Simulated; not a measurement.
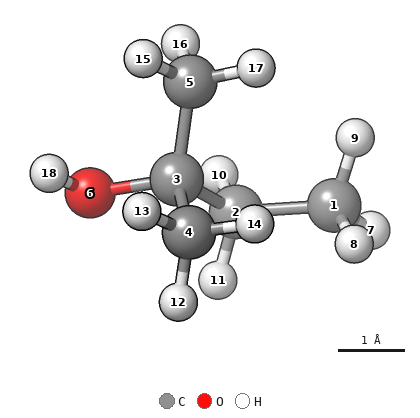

Figure 1. The structure as given in the input (ball-and-stick view, seen at a tilt; atoms are numbered from 1 in the order of the input).

## Single-point calculation of C5H12O

- system: C5H12O, SMILES CCC(C)(C)O
- method: BLYP/6-31G*, RKS

The geometry comes from this level: PBE0-D4/def2-TZVP.

The input:
```yaml
crystal:
  periodic: [false, false, false]
  atoms:
    - {symbol: C, position_ang: [1.136810, -0.888300, -1.354630]}
    - {symbol: C, position_ang: [-0.313630, -0.625240, -0.992150]}
    - {symbol: C, position_ang: [-0.544890, 0.189150, 0.278320]}
    - {symbol: C, position_ang: [-0.002810, -0.521960, 1.510590]}
    - {symbol: C, position_ang: [0.041520, 1.589630, 0.165120]}
    - {symbol: O, position_ang: [-1.966290, 0.278370, 0.371470]}
    - {symbol: H, position_ang: [1.197520, -1.474600, -2.273900]}
    - {symbol: H, position_ang: [1.657420, -1.451730, -0.576690]}
    - {symbol: H, position_ang: [1.690790, 0.037950, -1.524600]}
    - {symbol: H, position_ang: [-0.813730, -0.096750, -1.809720]}
    - {symbol: H, position_ang: [-0.846380, -1.573310, -0.869040]}
    - {symbol: H, position_ang: [-0.437560, -1.520340, 1.593310]}
    - {symbol: H, position_ang: [-0.257840, 0.038410, 2.415490]}
    - {symbol: H, position_ang: [1.084710, -0.614600, 1.480180]}
    - {symbol: H, position_ang: [-0.212030, 2.180400, 1.050910]}
    - {symbol: H, position_ang: [-0.362350, 2.099200, -0.712290]}
    - {symbol: H, position_ang: [1.130480, 1.568690, 0.088010]}
    - {symbol: H, position_ang: [-2.181760, 0.785030, 1.159620]}
basis:
  gaussian:
    orbitals: 6-31G_st_-spherical.json
hamiltonian:
  xc: {name: BLYP}
accuracy: high
output: {orbitals: {seedname: orbitals}}
```

Hardware: 1 thread of Arm Neoverse V1, 24 GiB of memory available, shared host.

Launched with:
```bash
dft run in.yaml --threads 1 --pin off --max-ram 3480MiB --events-out events.jsonl --progress --plain --runs-dir runs
```

What the program printed:
```
Functional definition: BLYP
  name "BLYP"
  parameter beta = 0.0042
  parameter a = 0.04918
  parameter b = 0.132
  parameter c = 0.2533
  parameter d = 0.349
  exchange = b88_x(beta = beta)
  correlation = lyp_c(a = a, b = b, c = c, d = d)
2824 factors; integrals over basis functions are off by at most 3.5e-9 eV
mean field evaluation 1: about -7406.8761 eV, gradient 8.5e1 eV
mean field evaluation 2: about -7384.2037 eV, gradient 1.3e2 eV
mean field evaluation 4: about -7423.5533 eV, gradient 7.8e0 eV
mean field evaluation 8: about -7423.6596 eV, gradient 7.1e-1 eV
mean field evaluation 16: about -7423.6606 eV, gradient 1.7e-5 eV
mean field -7423.66064468 eV, -272.8144967542 hartree, gradient 2.6e-8 eV, S^2 0.000000; 0 other end points of the search recorded, 0 dependent functions left out
reference -7423.66070048 eV, -272.8144988045 hartree; 25, 25 occupied and 83, 83 virtual orbitals, 2824 factors
Total energy: -7423.66070048 eV, -272.8144988045 hartree
```

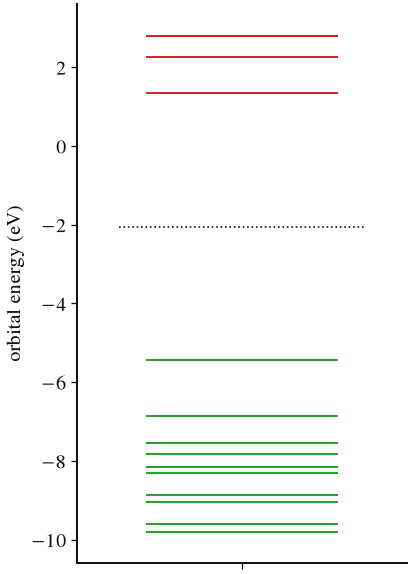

Figure 2. Orbital energies near the frontier; the dotted line parts filled from empty levels, and levels within 0.02 eV of each other stand side by side. Highest filled −5.45 eV, lowest empty 1.33 eV, 6.78 eV apart.

Results in brief:

| quantity | value |
| --- | --- |
| outcome | converged |
| total energy | −272.814499 hartree |
| basis functions | 108 |
| SCF solution under orbital rotations | stable |
| HOMO | −5.45 eV |
| LUMO | 1.33 eV |
| wall time | 15 s |
| peak memory | 0.38 GiB |
